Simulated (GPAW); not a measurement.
# Property calculation of CH4Zn

CH4Zn, computed with PBE/real-space grid, RKS, scalar-relativistic datasets (GPAW 26.7.0).

The geometry comes from this level: GFN2-xTB.

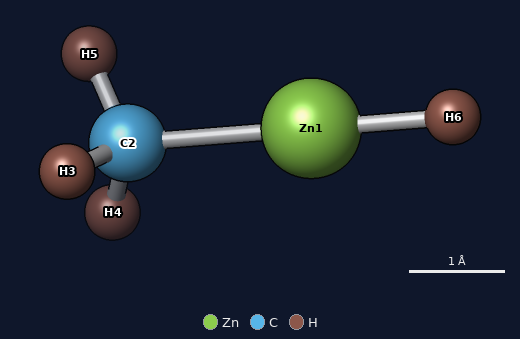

The structure as given in the input (ball-and-stick view, seen at a tilt; atoms are numbered from 1 in the order of the input). Sticks mark near contacts. Bond lengths as drawn: C–H 1.09 Å, C–Zn 2.01 Å and H–Zn 1.54 Å.

**The input (sp.py)**
```python
import numpy as np
from ase.io.zmatrix import parse_zmatrix
from ase.units import Debye
from gpaw import GPAW

zmat = """
Zn
C 1 r2
H 2 r3 1 a3
H 2 r4 3 a4 1 d4
H 2 r5 4 a5 3 d5
H 1 r6 4 a6 2 d6
"""
values = dict(r2=2.007192, r3=1.086936, a3=112.89788, r4=1.086924, a4=106.22791, d4=123.5402, r5=1.087365, a5=106.22166, d5=-112.81462, r6=1.541307, a6=156.71356, d6=-177.98368)
mol = parse_zmatrix(zmat, defs=values)
mol.center(vacuum=4.5)

calc = GPAW(mode="fd", h=0.18, xc="PBE", maxiter=150, txt="-")
mol.calc = calc

energy = mol.get_potential_energy()
print(f"Energy                  {energy:.5f} eV")
forces = mol.get_forces()
print("Forces (eV/Ang)")
for symbol, f in zip(mol.symbols, forces):
    print(f'{symbol:2} {f[0]:9.4f} {f[1]:9.4f} {f[2]:9.4f}')
dipole = mol.get_dipole_moment() / Debye
print(f"Dipole                  {np.linalg.norm(dipole):.3f} D")
homo, lumo = calc.get_homo_lumo()
print(f"HOMO                    {homo:.3f} eV")
print(f"LUMO: {lumo:.3f} eV")
print(f"Gap: {lumo - homo:.3f} eV")
```

Launch command:
```bash
python3 -u sp.py | tee sp.out
```

**What the program printed**
```
__  _  _
 | _ |_)|_||  |
 |__||  | ||/\| - 26.7.0

units:  Angstrom and eV
cores:  1
OpenMP: False

Versions:
  Python: 3.12.14
  ASE:    3.29.0
  Numpy:  2.5.5
  Scipy:  1.18.1
  Libxc:  7.0.0

        _gpaw.cpython-312-aarch64-linux-gnu.so

Input parameters:
  mode=FD(),
  h=0.18,
  maxiter=150,
  xc=XC(name='PBE')

Diagonalizing LCAO Hamiltonian
Converting LCAO to fd mode
       .-------------------------------.
      /|                               |
     / |                               |
    /  |                               |
   /   |                               |
  /    |                               |
 *     |                               |
 |     |                               |
 |     |                               |
 |     |                HH             |
 |     |       H   Zn   C              |
 |     |                H              |
 |     |                               |
 |     .-------------------------------.
 |    /                               /
 |   /                               /
 |  /                               /
 | /                               /
 |/                               /
 *-------------------------------*

Atoms  # Å, Bohr magnetons
|   | symbol |        x |        y |        z |    initial magnetic moments |
|---|--------|----------|----------|----------|-----------------------------|
| 0 |     Zn | 6.041038 | 5.004968 | 5.369854 | ( 0.0000,  0.0000,  0.0000) |
| 1 |      C | 8.048230 | 5.004968 | 5.369854 | ( 0.0000,  0.0000,  0.0000) |
| 2 |      H | 8.471146 | 6.006253 | 5.369854 | ( 0.0000,  0.0000,  0.0000) |
| 3 |      H | 8.461228 | 4.500795 | 4.500000 | ( 0.0000,  0.0000,  0.0000) |
| 4 |      H | 8.462924 | 4.500000 | 6.238991 | ( 0.0000,  0.0000,  0.0000) |
| 5 |      H | 4.500000 | 4.976783 | 5.363980 | ( 0.0000,  0.0000,  0.0000) |

Unit cell  # Å
| periodic |         x |         y |         z |   lengths |    angles |
|----------|-----------|-----------|-----------|-----------|-----------|
|       no | 12.971146 |  0.000000 |  0.000000 | 12.971146 | 90.000000 |
|       no |  0.000000 | 10.506253 |  0.000000 | 10.506253 | 90.000000 |
|       no |  0.000000 |  0.000000 | 10.738991 | 10.738991 | 90.000000 |

Number of symmetries: 1
Symmetry operations  # r_c * U_cc + t_c -> r_c
|   | kind |            matrix            |
|---|------|------------------------------|
| 0 |  E   |  1, 0, 0,  0, 1, 0,  0, 0, 1 |

BZ-sampling:
  Number of BZ points: 1
  Number of IBZ points: 1

  Monkhorst-Pack size: [1, 1, 1]
  Monkhorst-Pack shift: [0, 0, 0]

K-points  # in reciprocal-cell coordinates
|   |                                coordinates |     weight |
|---|--------------------------------------------|------------|
| 0 | (  0.00000000,   0.00000000,   0.00000000) | 1.00000000 |

Uniform wave function grid shape: (np.int64(71), np.int64(59), np.int64(59))
Spin-components: 1 (collinear spins)
Bands:           16
Projectors:      23
Spin-degeneracy: 2
Datatype:        float64

  Storage: CPU
  Wave functions: 31_635_328 bytes (31_635_328 per core)

Parallelization:
  kpt:    1
  domain: 1
  band:   1

Density:
  Valence electrons: 20.0
  Components: 1
  Grid points: [72 60 60]
  Charge: 0.0  # |e|

Potential:
  Grid points: [72 60 60]

species:
  Zn:
    name:    Zinc
    Z:       30.0
    valence: 12
    core:    18
    charge:  0.0  # [|e|]
    file:    Zn.PBE.gz
    compensation charges:
      type: gauss
      rc: 0.37  # [Å]
      lmax: 2
    cutoffs:
      filter: 2.14  # [Å]
      core: 2.28  # [Å]
    projectors
    | kind |    occ | energy [eV] | rcut [Å] |
    |------|--------|-------------|----------|
    |   4s |  2.000 |      -5.977 |    1.286 |
    |   4p |  0.000 |      -1.117 |    1.270 |
    |   3d | 10.000 |     -10.142 |    1.180 |
    |    s |        |      21.234 |    1.286 |
    |    p |        |      26.095 |    1.270 |
    |    d |        |      17.070 |    1.180 |

    Using partial waves for Zn as LCAO basis

  C:
    name:    Carbon
    Z:       6.0
    valence: 4
    core:    2
    charge:  0.0  # [|e|]
    file:    C.PBE.gz
    compensation charges:
      type: gauss
      rc: 0.20  # [Å]
      lmax: 2
    cutoffs:
      filter: 1.14  # [Å]
      core: 1.14  # [Å]
    projectors
    | kind |    occ | energy [eV] | rcut [Å] |
    |------|--------|-------------|----------|
    |   2s |  2.000 |     -13.751 |    0.635 |
    |   2p |  2.000 |      -5.284 |    0.635 |
    |    s |        |      13.461 |    0.635 |
    |    p |        |      21.927 |    0.635 |
    |    d |        |       0.000 |    0.635 |

    Using partial waves for C as LCAO basis

  H:
    name:    Hydrogen
    Z:       1.0
    valence: 1
    core:    0
    charge:  0.0  # [|e|]
    file:    H.PBE.gz
    compensation charges:
      type: gauss
      rc: 0.15  # [Å]
      lmax: 2
    cutoffs:
      filter: 0.85  # [Å]
      core: 0.53  # [Å]
    projectors
    | kind |    occ | energy [eV] | rcut [Å] |
    |------|--------|-------------|----------|
    |   1s |  1.000 |      -6.494 |    0.476 |
    |    s |        |      20.717 |    0.476 |
    |    p |        |       0.000 |    0.476 |

    Using partial waves for H as LCAO basis

Reference energy: -49938.915417  # eV

eigensolver:
  PPCG
  Converge bands: occupied
  niter=2

density mixing:
  MSR1-Mixer
  Pratt-step length: 0.05
  Maximum mixing coefficient: 0.75
  Old densities: 10
  SVD Regularization: 0.005
  Good broyden scale: 1.0
  Trust region scale: 1.0
  Backstep threshold: 4.0
  History deletion threshold: 6.0
  Fourier metric: weight=20.0, sigma=0.015

occupation numbers:
  # Zero width

FastPoissonSolver using
    Stencil: 6*3+1=19 point O(h^6) finite-difference Laplacian
    FFT axes: []
    FST axes: [np.int64(1), np.int64(2), np.int64(0)]

xc functional:
  name: PBE with 2 nearest neighbor stencil
interpolation: tri-quintic # 5. degree polynomial

Initialization done in: 1.560 s

convergence criteria:
- Maximum [total energy] change in last 3 cyles: 0.0005 eV / valence electron
- Maximum integral of absolute [dens]ity change: 0.0001 electrons / valence electron
- Maximum integral of absolute [eigenst]ate change: 4e-08 eV^2 / valence electron
maximum number of iterations: 150

SCF iterations
|iter     |     time |      energy | eigst |  dens |
|---------|----------|-------------|-------|-------|
|iter:   1| 00:00:03 |  -27.717806 | +1.03 |       |
|iter:   2| 00:00:04 |  -26.879547 | -0.04 | -0.73 |
|iter:   3| 00:00:05 |  -23.510050 | +0.40 | -0.78 |
|iter:   4| 00:00:06 |  -23.480078 | -0.31 | -1.50 |
|iter:   5| 00:00:07 |  -23.475206 | -1.21 | -1.85 |
|iter:   6| 00:00:08 |  -23.475795c| -2.07 | -2.35 |
|iter:   7| 00:00:10 |  -23.475998c| -2.45 | -2.74 |
|iter:   8| 00:00:11 |  -23.476122c| -3.02 | -3.03 |
|iter:   9| 00:00:12 |  -23.476133c| -3.89 | -3.78 |
|iter:  10| 00:00:13 |  -23.476135c| -4.46 | -4.22c|
|iter:  11| 00:00:14 |  -23.476136c| -5.20 | -4.65c|
|iter:  12| 00:00:16 |  -23.476136c| -5.71 | -4.92c|
|iter:  13| 00:00:17 |  -23.476136c| -6.21 | -5.28c|
|iter:  14| 00:00:18 |  -23.476136c| -6.72 | -5.75c|
|iter:  15| 00:00:19 |  -23.476136c| -7.17 | -5.89c|
|iter:  16| 00:00:20 |  -23.476136c| -7.49c| -5.95c|

Converged in 16 steps
SCF loop duration: 17.978 s (1.124 s/step)
Energy contributions relative to reference atoms: (reference = -49938.915417)

Energy contributions:
  Kinetic:          18.641878
  Coulomb:         -21.554917
  Zero:              0.044046
  External:          0.000000
  Xc:              -20.607143
  Entropy:           0.000000
  Spinorbit:         0.000000
  ----------------------------
  Free energy:     -23.476136
  Extrapolated:    -23.476136

dipole moment: (0.085748, 0.005354, 0.001204)  # |e|*Ang

Fermi level: -3.727
Eigenvalues  # (at kpt = [0.000, 0.000, 0.000])
| band index |      eig [eV] | occ [0-2] |
|------------|---------------|-----------|
|          0 |       -16.479 |     2.000 |
|        ... |               |           |
|          2 |       -11.016 |     2.000 |
|          3 |       -11.016 |     2.000 |
|          4 |       -11.002 |     2.000 |
|          5 |       -11.001 |     2.000 |
|          6 |        -9.110 |     2.000 |
|          7 |        -9.108 |     2.000 |
|          8 |        -8.158 |     2.000 |
|          9 |        -6.419 |     2.000 |
|         10 |        -1.034 |     0.000 |
|         11 |        -1.033 |     0.000 |
|         12 |        -0.577 |     0.000 |
|         13 |         0.729 |     0.000 |
|         14 |         1.292 |     0.000 |
|         15 |         1.299 |     0.000 |

Gap: 5.385 eV
Transition (v -> c):
  (s=0, k=0, n=9, [0.00, 0.00, 0.00]) -> (s=0, k=0, n=10, [0.00, 0.00, 0.00])
No difference between direct/indirect transitions
vacuum-level: 0.000  # V
Energy                  -23.47614 eV

Forces  # eV/Ang
|        x |        y |        z |
|----------|----------|----------|
|  0.80582 | -0.02695 | -0.00722 |  # Zn   0
| -0.86557 |  0.00095 |  0.01449 |  # C    1
| -0.02613 |  0.48998 |  0.00023 |  # H    2
| -0.01952 | -0.24392 | -0.42571 |  # H    3
| -0.02517 | -0.23714 |  0.41325 |  # H    4
|  0.14126 |  0.02225 |  0.00510 |  # H    5

Force computation time: 0.075  # s
Forces (eV/Ang)
Zn    0.8058   -0.0269   -0.0072
C    -0.8656    0.0010    0.0145
H    -0.0261    0.4900    0.0002
H    -0.0195   -0.2439   -0.4257
H    -0.0252   -0.2371    0.4132
H     0.1413    0.0222    0.0051
Dipole                  0.413 D
HOMO                    -6.419 eV
LUMO: -1.034 eV
Gap: 5.385 eV
```

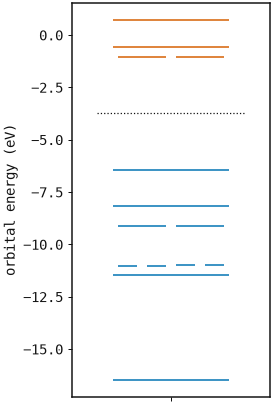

Orbital energies near the frontier; the dotted line parts filled from empty levels, and levels within 0.02 eV of each other stand side by side. Highest filled −6.42 eV, lowest empty −1.03 eV, 5.39 eV apart.

**Summary**

| quantity | value |
| --- | --- |
| outcome | converged |
| energy relative to the program's reference atoms | −23.4761 eV |
| largest force | 0.866 eV/Å |
| HOMO | −6.42 eV |
| LUMO | −1.03 eV |
| dipole moment | 0.41 D |
| hardware | 1 thread of Arm Neoverse V2, 24 GiB of memory available, shared host |
| wall time | 20 s |
| peak memory | 0.68 GiB |
